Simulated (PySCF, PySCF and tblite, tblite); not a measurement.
# C7H7FN−: a path driven as rotation about a bond, and NMR exchange, part 2 of 2

PySCF and tblite. Atoms count from 0.

## 7. Shieldings, saddle of leg 1: PBE0/pcSseg-1

The job: settings as JSON, then the geometry in Å.

```
{"job": {"kind": "nmr", "xc": "PBE0", "basis": "pcSseg-1", "pop": false}, "charge": -1, "multiplicity": 1}
C      1.838974     1.086477     1.314581
C      1.322167     0.979264     0.099192
C     -0.074934     0.659855    -0.183778
C     -1.130707     1.542991    -0.364500
N     -2.292194     0.907503    -0.629405
C     -1.961191    -0.384017    -0.618305
F     -2.913481    -1.354168    -0.854874
C     -0.627144    -0.633642    -0.355675
C      0.076054    -1.949916    -0.271156
H      2.879808     1.328087     1.488908
H      1.233385     0.936070     2.194599
H      1.974496     1.140712    -0.761912
H     -1.101802     2.620892    -0.309335
H     -0.646330    -2.763732    -0.340714
H      0.618868    -2.047140     0.673953
H      0.804033    -2.069237    -1.081578
```

What it wrote:

```text
coarse grid: 14096 points
cycle   1  E = -424.8466349452  dE =  1.501e+00  |g| = 6.598e-01  |ddm| = 3.962e+00
cycle   2  E = -424.8201543189  dE =  2.648e-02  |g| = 7.946e-01  |ddm| = 1.956e+00
cycle   3  E = -424.9549373635  dE = -1.348e-01  |g| = 1.124e-01  |ddm| = 1.038e+00
cycle   4  E = -424.9574305559  dE = -2.493e-03  |g| = 4.715e-02  |ddm| = 1.556e-01
cycle   5  E = -424.9579143856  dE = -4.838e-04  |g| = 1.357e-02  |ddm| = 5.936e-02
cycle   6  E = -424.9579568400  dE = -4.245e-05  |g| = 3.601e-03  |ddm| = 1.588e-02
cycle   7  E = -424.9579598009  dE = -2.961e-06  |g| = 6.162e-04  |ddm| = 3.777e-03
final grid: 138656 points
cycle   8  E = -425.0163102835  dE = -4.130e-05  |g| = 8.091e-03  |ddm| = 4.222e-02
cycle   9  E = -425.0163040912  dE =  6.192e-06  |g| = 1.017e-02  |ddm| = 2.067e-02
cycle  10  E = -425.0163263080  dE = -2.222e-05  |g| = 1.536e-03  |ddm| = 1.114e-02
cycle  11  E = -425.0163267243  dE = -4.163e-07  |g| = 1.817e-04  |ddm| = 1.431e-03
cycle  12  E = -425.0163267281  dE = -3.844e-09  |g| = 1.254e-04  |ddm| = 2.893e-04
cycle  13  E = -425.0163267318  dE = -3.642e-09  |g| = 2.327e-05  |ddm| = 1.477e-04
cycle  14  E = -425.0163267319  dE = -1.130e-10  |g| = 8.320e-06  |ddm| = 2.996e-05
converged SCF energy = -425.0163267319

GIAO shielding tensors (ppm)
atom      isotropic    diamagn.    paramagn.     s11        s22        s33       span
  0 C       69.831     255.020    -185.189    -38.447     94.037    153.902    192.349
  1 C       30.042     253.203    -223.161    -94.733     30.726    154.134    248.867
  2 C       68.912     257.122    -188.210      5.608     69.300    131.827    126.220
  3 C       72.675     250.203    -177.527     -0.350     89.418    128.958    129.309
  4 N        7.920     342.382    -334.462   -167.249    -20.874    211.884    379.133
  5 C       22.683     253.525    -230.841    -32.204     42.679     57.574     89.778
  6 F      333.890     475.756    -141.866    256.151    367.849    377.670    121.519
  7 C      100.881     260.168    -159.287     51.067     96.393    155.183    104.116
  8 C      175.230     245.159     -69.929    163.508    175.680    186.503     22.995
  9 H       26.749      30.178      -3.430     23.494     26.472     30.281      6.787
 10 H       26.784      33.050      -6.267     22.860     26.551     30.939      8.080
 11 H       23.853      31.092      -7.239     21.804     23.251     26.503      4.699
 12 H       25.922      33.355      -7.432     22.784     26.227     28.756      5.973
 13 H       29.703      29.166       0.537     24.745     29.585     34.778     10.033
 14 H       29.575      30.492      -0.918     24.228     28.909     35.588     11.360
 15 H       29.810      29.621       0.189     24.981     27.560     36.888     11.908
```

Wall time 32 s (1 thread of Arm Neoverse V1, shared host); peak memory 0.91 GiB.

Key values: HOMO -0.39 eV, LUMO 4.14 eV.

Orbitals, density, ELF and potential are computed afterwards from the orbital file.

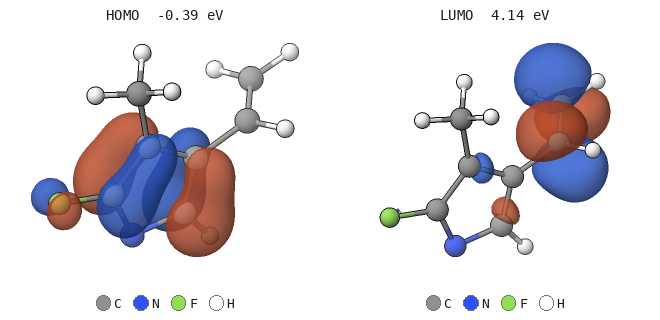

Frontier orbitals at PBE0/pcSseg-1; each surface holds 70 % of the orbital's density, blue and red mark the sign.

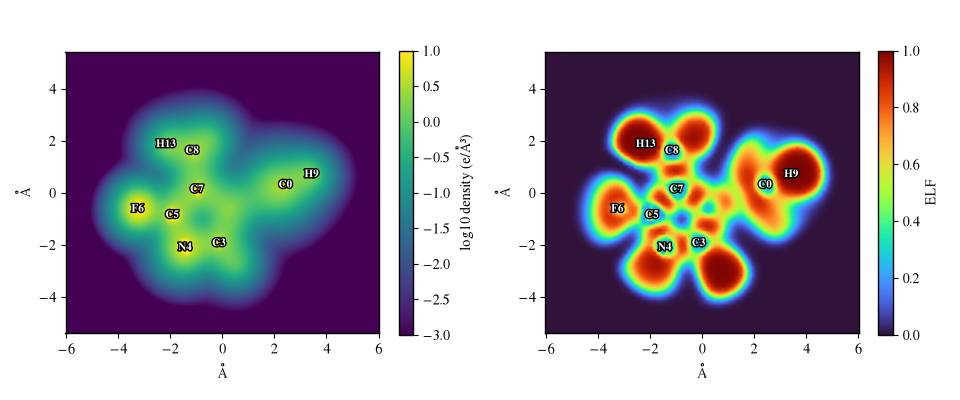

Density (left) and ELF (right) in a plane through or near 9 of the atoms.

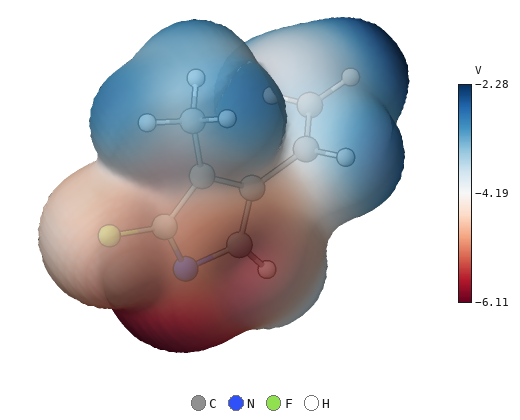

Electrostatic potential on the surface of density 0.002 e/bohr³; red is low, blue high. It runs from -6.11 V near N4 to -2.28 V near H9.

## 8. Shieldings, end: PBE0/pcSseg-1

The job: settings as JSON, then the geometry in Å.

```
{"job": {"kind": "nmr", "xc": "PBE0", "basis": "pcSseg-1", "pop": false}, "charge": -1, "multiplicity": 1}
C      2.130834     0.624341     1.002984
C      1.100415     1.284149     0.460548
C     -0.138193     0.773699    -0.032005
C     -1.153668     1.576764    -0.571188
N     -2.222373     0.873775    -0.965153
C     -1.890458    -0.395976    -0.677057
F     -2.773994    -1.414936    -0.955176
C     -0.649141    -0.558584    -0.109589
C     -0.028223    -1.851926     0.306336
H      3.019355     1.142198     1.337879
H      2.132350    -0.442917     1.134559
H      1.190938     2.366715     0.369598
H     -1.142188     2.651094    -0.684983
H     -0.709754    -2.673736     0.082226
H      0.183622    -1.865737     1.379426
H      0.911033    -2.031011    -0.224683
```

What it wrote:

```text
coarse grid: 14096 points
cycle   1  E = -424.8674167739  dE =  1.499e+00  |g| = 6.504e-01  |ddm| = 4.017e+00
cycle   2  E = -424.8468723759  dE =  2.054e-02  |g| = 7.711e-01  |ddm| = 1.709e+00
cycle   3  E = -424.9718926466  dE = -1.250e-01  |g| = 9.361e-02  |ddm| = 8.689e-01
cycle   4  E = -424.9736363056  dE = -1.744e-03  |g| = 3.977e-02  |ddm| = 1.246e-01
cycle   5  E = -424.9739698492  dE = -3.335e-04  |g| = 1.188e-02  |ddm| = 4.661e-02
cycle   6  E = -424.9739984267  dE = -2.858e-05  |g| = 4.696e-03  |ddm| = 1.656e-02
cycle   7  E = -424.9740036515  dE = -5.225e-06  |g| = 9.454e-04  |ddm| = 5.609e-03
final grid: 138656 points
cycle   8  E = -425.0324122457  dE = -4.451e-05  |g| = 8.210e-03  |ddm| = 4.792e-02
cycle   9  E = -425.0324051194  dE =  7.126e-06  |g| = 1.030e-02  |ddm| = 2.041e-02
cycle  10  E = -425.0324291436  dE = -2.402e-05  |g| = 1.691e-03  |ddm| = 1.177e-02
cycle  11  E = -425.0324296870  dE = -5.435e-07  |g| = 2.234e-04  |ddm| = 1.654e-03
cycle  12  E = -425.0324296928  dE = -5.764e-09  |g| = 1.692e-04  |ddm| = 3.619e-04
cycle  13  E = -425.0324296991  dE = -6.301e-09  |g| = 2.590e-05  |ddm| = 1.871e-04
cycle  14  E = -425.0324296992  dE = -1.255e-10  |g| = 1.328e-05  |ddm| = 4.510e-05
converged SCF energy = -425.0324296992

GIAO shielding tensors (ppm)
atom      isotropic    diamagn.    paramagn.     s11        s22        s33       span
  0 C       99.834     256.569    -156.735     16.180    119.403    163.919    147.740
  1 C       42.368     251.934    -209.566    -72.487     49.946    149.644    222.131
  2 C       67.465     253.664    -186.199     16.768     37.456    148.171    131.403
  3 C       59.406     252.177    -192.772    -15.633     71.949    121.900    137.533
  4 N       -3.339     341.759    -345.098   -184.534    -36.307    210.823    395.357
  5 C       18.955     252.900    -233.945    -35.707     40.463     52.108     87.815
  6 F      328.386     475.698    -147.313    249.678    367.494    367.984    118.306
  7 C       98.500     259.388    -160.888     52.586     86.556    156.359    103.773
  8 C      172.984     246.274     -73.290    162.763    174.232    181.957     19.194
  9 H       28.026      30.115      -2.089     25.874     26.669     31.533      5.659
 10 H       27.287      34.848      -7.561     23.216     27.445     31.201      7.984
 11 H       25.096      31.630      -6.535     22.628     23.998     28.660      6.033
 12 H       25.583      33.288      -7.704     22.900     25.899     27.952      5.052
 13 H       29.400      29.414      -0.014     23.978     29.846     34.376     10.398
 14 H       29.528      30.387      -0.859     25.151     27.584     35.848     10.697
 15 H       29.526      30.706      -1.180     25.127     27.664     35.788     10.661
```

Wall time 25 s (1 thread of Arm Neoverse V1, shared host); peak memory 0.86 GiB.

Key values: HOMO -0.64 eV, LUMO 4.41 eV.

## 9. Barriers, rates and exchange

The job: settings as JSON, then the geometry in Å.

```
{"job": {"smiles": "C=Cc1c[n-]c(F)c1C", "charge": -1, "mult": 1, "motion": "rotation", "what": "aryl carbonyl or vinyl", "atoms": [2, 1], "drives": [{"terms": [["t", [3, 2, 1, 0], 0.25], ["t", [3, 2, 1, 11], 0.25], ["t", [7, 2, 1, 0], 0.25], ["t", [7, 2, 1, 11], 0.25]], "by": 180, "n": 12}], "study": "path", "level": {"kind": "nmr", "xc": "PBE0", "basis": "pcSseg-1"}, "fields": [60, 250, 800], "first": 3, "seed": 253, "kind": "path"}, "charge": -1, "multiplicity": 1}
C      1.872142     1.734956     1.138868
C      1.303083     0.624628     0.655025
C     -0.052795     0.461126     0.239368
C     -1.097305     1.394765     0.233617
N     -2.244524     0.882210    -0.230113
C     -1.936439    -0.392255    -0.525527
F     -2.900425    -1.232219    -1.037079
C     -0.631992    -0.739657    -0.274768
C      0.021687    -2.065815    -0.492864
H      2.912655     1.765411     1.429224
H      1.316991     2.650154     1.260569
H      1.924755    -0.263866     0.559336
H     -1.063655     2.425457     0.549005
H     -0.700903    -2.772231    -0.902138
H      0.410556    -2.477301     0.444008
H      0.858570    -1.986419    -1.193955
```

What it wrote:

```text
stationary points (kcal/mol above the start)
  n  kind          group   xTB      DFT    lowest mode
  0  minimum      Cs       0.00     0.00      92.6
  1  saddle       C1       8.05     8.51    -156.1
  2  minimum      Cs       0.26    -1.72      81.6

GFN2-xTB energies: T/K, barrier G, reaction G (kcal/mol), k forward, k back (1/s)
 150.00     7.63     0.56       48.4        317
 200.00     7.69     0.61   3.32e+04   1.54e+05
 250.00     7.77     0.66   1.69e+06    6.4e+06
 298.15     7.86     0.71   2.15e+07   7.12e+07
 350.00     7.98     0.76   1.53e+08   4.55e+08
 400.00     8.10     0.81   6.24e+08   1.72e+09
 500.00     8.39     0.90   4.49e+09   1.11e+10

PBE0/pcSseg-1 + D3(BJ) energies: T/K, barrier G, reaction G (kcal/mol), k forward, k back (1/s)
 150.00     8.09    -1.42       10.1     0.0861
 200.00     8.15    -1.37   1.03e+04        327
 250.00     8.23    -1.32   6.62e+05   4.65e+04
 298.15     8.33    -1.27    9.8e+06   1.15e+06
 350.00     8.44    -1.22    7.8e+07   1.35e+07
 400.00     8.57    -1.17   3.47e+08   7.93e+07
 500.00     8.85    -1.08   2.81e+09   9.44e+08
```

Barriers by level (kcal/mol; entropies in cal/(mol K)). Zero-point and thermal terms come from xTB in every row. ΔG‡ leaves symmetry out; the rate counts equivalent paths (a factor of 2); effective ΔG‡, where given, is the barrier that would give that rate by Eyring's equation alone:

| level | ΔE‡ | with zero-point | ΔH‡ | ΔS‡ | ΔG‡ (298 K) | ΔE of reaction | k at 298 K (1/s) | effective ΔG‡ |
| --- | --- | --- | --- | --- | --- | --- | --- | --- |
| GFN2-xTB | 8.05 | 7.57 | 7.25 | -2.1 | 7.86 | 0.26 | 2.2e+07 | 7.45 |
| PBE0/pcSseg-1 + D3(BJ) | 8.51 | 8.04 | 7.71 | -2.1 | 8.33 | -1.72 | 9.8e+06 | 7.92 |

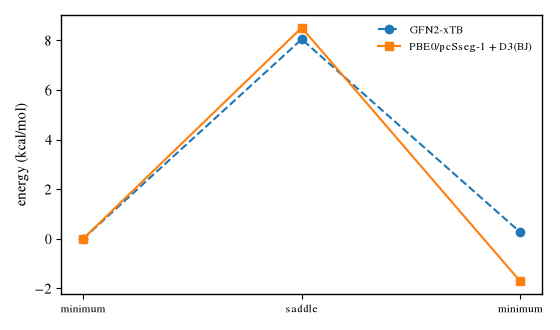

The xTB stationary points, at both levels.

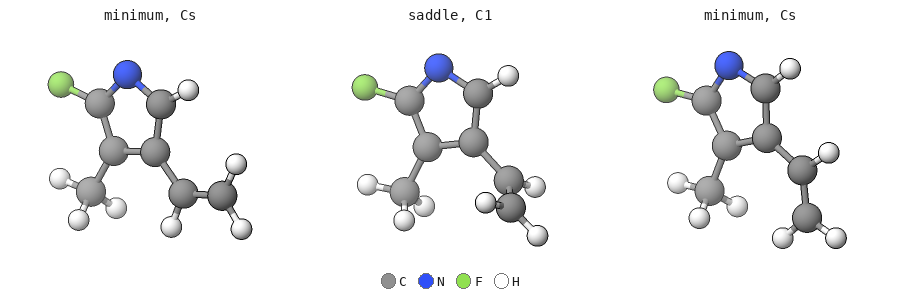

The stationary points in order.

Sites that the driver pairs across this motion, and where their lines would merge (no couplings; faster rotations or exchange between molecules can average them sooner):

| nucleus | sites: shielding (ppm) | proton frequency (MHz) | spread (Hz) | coalescence (K) | lines at 298 K |
| --- | --- | --- | --- | --- | --- |
| 19F | F6: 330.9; F6 (end): 328.4 | 800 | 1861 | not given | – |
| 13C | C3: 67.9; C3 (end): 59.4 | 800 | 1701 | not given | – |
| 13C | C1: 46.1; C1 (end): 42.4 | 800 | 757 | not given | – |
| 13C | C8: 176.3; C8 (end): 173.0 | 800 | 676 | not given | – |
| 1H | H12: 24.92; H12 (end): 25.58 | 800 | 530 | not given | – |
| 13C | C5: 21.1; C5 (end): 19.0 | 800 | 427 | not given | – |
| 15N | N4: -7.4; N4 (end): -3.3 | 800 | 332 | not given | – |
| 13C | C2: 68.7; C2 (end): 67.5 | 800 | 255 | not given | – |

A dash: the driver gave no coalescence for this row (it judged the minor form too scarce).

Rows that set an atom against itself at the end compare its shielding in the two forms.

## 10. Summary of results

What follows sums up all 2 parts.

```
                        quantity                             value
barrier (PBE0/pcSseg-1 + D3(BJ))  ΔE‡ 8.5, ΔG‡(298 K) 8.3 kcal/mol
              barrier (GFN2-xTB)                  ΔE‡ 8.1 kcal/mol
                   rate at 298 K                       9.8e+06 s⁻¹
                 end of the path      -1.7 kcal/mol from the start
```

DFT puts the top 8.5 kcal/mol above the start (xTB: 8.1); the rate from the DFT barrier is 9.8e+06 s⁻¹ at 298 K. An error of 1.4 kcal/mol changes that rate tenfold.
